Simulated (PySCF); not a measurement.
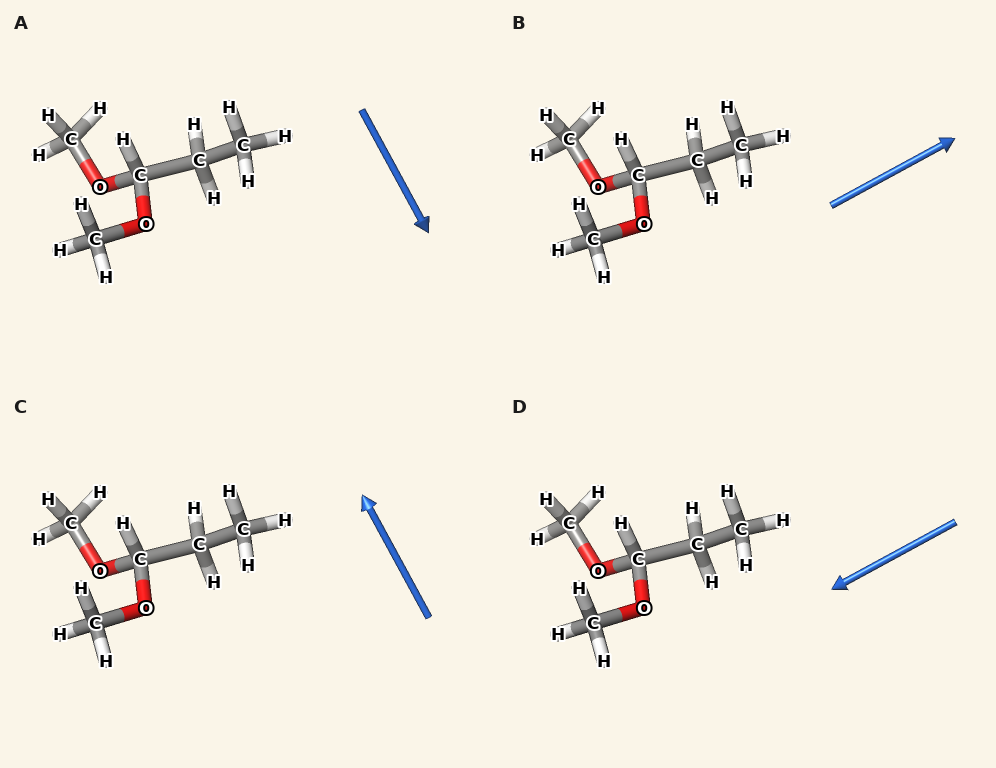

The same molecule four times, each with an arrow. Computed geometry: PBE0-D3(BJ)/def2-SVP optimisation. No frequency run is at hand to confirm it as a minimum. Properties computed with PBE0/pcSseg-1 in methanol (IEF-PCM) (PySCF 2.14.0).

Question: Which arrow points along the dipole moment, from the negative to the positive end?

Answer: C. The dipole moment is 2.64 D.

Timing: the PBE0/pcSseg-1 NMR shielding run behind this (19 atoms in its input) took 29 s on one thread (processor not recorded).
